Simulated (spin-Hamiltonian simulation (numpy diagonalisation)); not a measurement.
# Zeeman diagram of a carbon triplet

Levels of a spin Hamiltonian for a carbon centre with spin 1 with the field along x. Spin S = 1; g = 2.0025; no zero-field splitting.

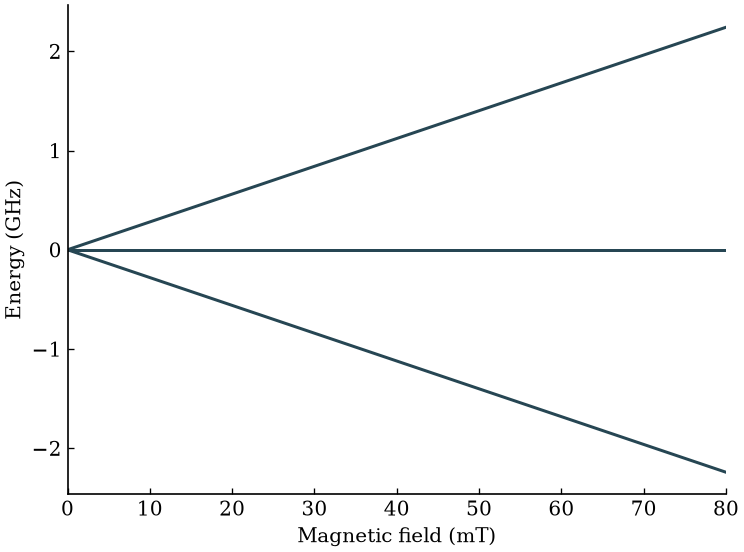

The diagram has 3 levels: 2S + 1 = 3 for the electron spin; the nucleus is left out. At zero field they coincide.

Values given without a source come from calculations.
